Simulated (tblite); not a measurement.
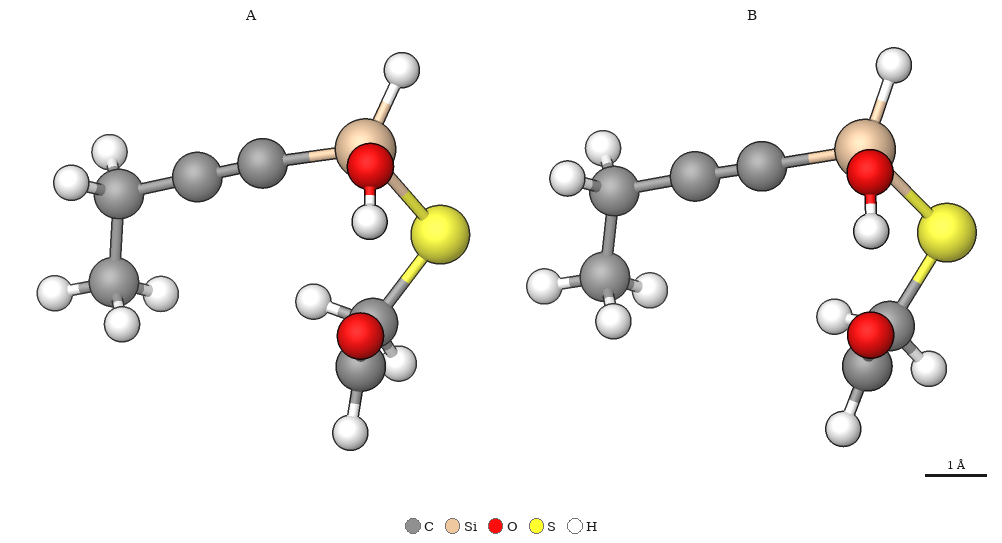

Two geometries of C$_{6}$H$_{10}$O$_{2}$SSi, drawn at one scale. One is the start of a relaxation, the other its converged end. A ball-and-stick model, seen at a tilt.

Level of theory: tblite 0.8.0, GFN2-xTB geometry optimisation, gas phase. 

Question: Which of the two is the end point?

Answer: Structure A is the relaxed one. Over 83 geometry steps the energy falls by 19.9 kJ/mol. The atom that moves furthest after the best rigid fit is an H atom (0.54 Å). By element the largest moves are H 0.54 Å, C 0.26 Å, O 0.17 Å, S 0.14 Å, Si 0.05 Å. Among the contacts that change: O–Si 1.654 → 1.611 Å, C–O 1.236 → 1.201 Å, H–Si 1.478 → 1.445 Å, S–Si 2.159 → 2.188 Å. Among the angles between lasting bonds that change: O–Si–S 105.8° → 111.8°, Si–O–H 113.6° → 119.4°, S–Si–H 109.1° → 105.1°. Among other motions, groups turn about C–C by about 20°.

Run time: the GFN2-xTB geometry optimisation behind this (20 atoms in its input) took 3.1 s of wall time on one thread of Intel Xeon at 2.5 GHz, with a peak memory of 0.18 GiB. The host was shared, so the time is rough.
